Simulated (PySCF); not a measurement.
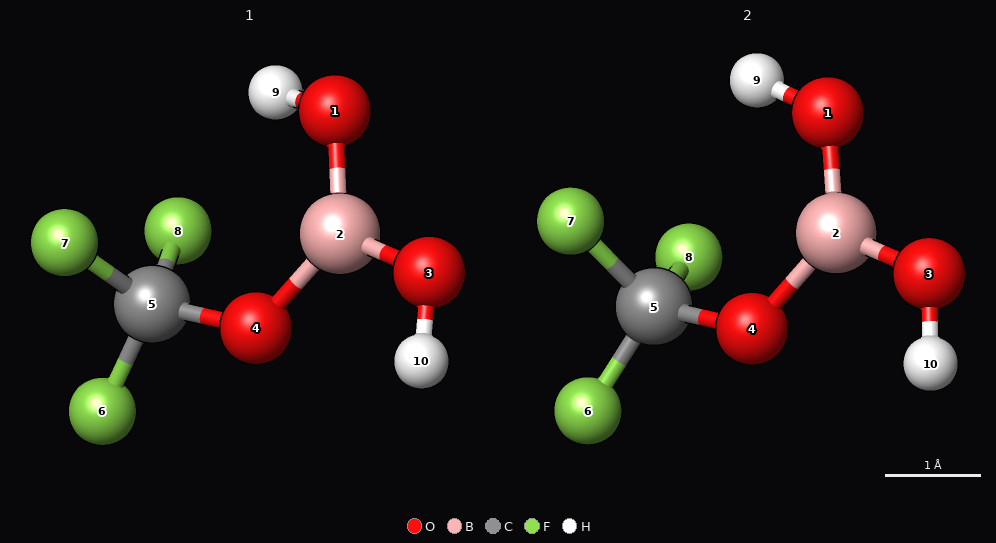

Two geometries of CH₂BF₃O₃, drawn at one scale. One is the start of a relaxation, the other its converged end. A ball-and-stick model, seen from a free direction.

The calculation used PBE0-D3(BJ)/def2-SVP geometry optimisation, gas phase (PySCF 2.14.0, density-fitted response routines). 

**Which geometry has the lower energy?**

Structure 1 is the relaxed one. The start comes from GFN2-xTB. Its atoms were then displaced at random by about 0.01 Å. The largest moves after the best rigid fit, 0.34 Å, are those of F8 and H9. Largest moves by element: F 0.34 Å, H 0.34 Å, O 0.11 Å, C 0.06 Å, B 0.03 Å. Some distances before and after: O1–B2 1.300 → 1.345 Å, B2–O3 1.314 → 1.347 Å, O1–H9 0.986 → 0.962 Å, C5–F7 1.357 → 1.334 Å. Among the angles between lasting bonds that change: B2–O1–H9 121.1° → 115.3°, B2–O3–H10 117.0° → 112.5°, F6–C5–F7 106.2° → 108.5°. After 7 geometry steps the energy has fallen by 15.4 kJ/mol. Cost: 42 s on 1 thread of Arm Neoverse V2, on a shared host.
